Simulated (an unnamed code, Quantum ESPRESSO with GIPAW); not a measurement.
# ²⁹Si MAS NMR of amorphous Hf₂Si₁₁O₂₆, calculated

The model of amorphous hafnium silicate has 39 atoms (Hf₂Si₁₁O₂₆). It was melted and quenched by classical molecular dynamics and then relaxed with PBE. Before the relaxation Zr was replaced by Hf. GIPAW shieldings (PBE, Quantum ESPRESSO) of its 11 Si atoms became shifts by a line fitted to 11 measured values of crystals (zero: tetramethylsilane), with a scatter of 1.4 ppm. The spectrum is drawn for fast spinning at 18.8 T, each atom's line broadened by 4 ppm.

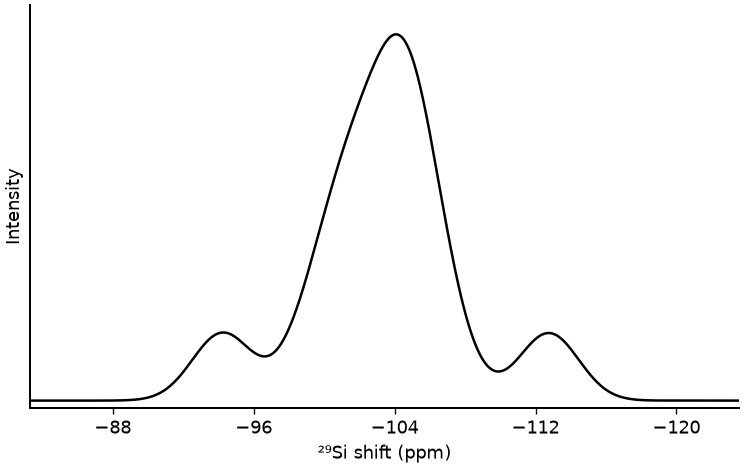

The isotropic shifts run from −94.2 to −112.8 ppm. No two atoms of a glass have quite the same surroundings, which spreads their shifts into a band. Its humps here come from there being just 11 atoms.

Measured cost of this study's runs, whether or not they are used above (PBE, Hf2Si11O26, 39 atoms), on shared hosts:

| program | run | k-mesh | cutoff | hardware | wall time |
| --- | --- | --- | --- | --- | --- |
| unnamed code | cell relaxation | 2×2×2 | 420 eV | 4 threads of Arm Neoverse V2 | 2.2 min |
| unnamed code | SCF and fields at the nuclei | 2×2×2 | 420 eV | 4 threads of Arm Neoverse V2 | 25 s |

Each time is that of one step. Some steps read the files of earlier runs, which need not all be listed here.

[This study's Quantum ESPRESSO runs used a patched development version (8.0dev).]
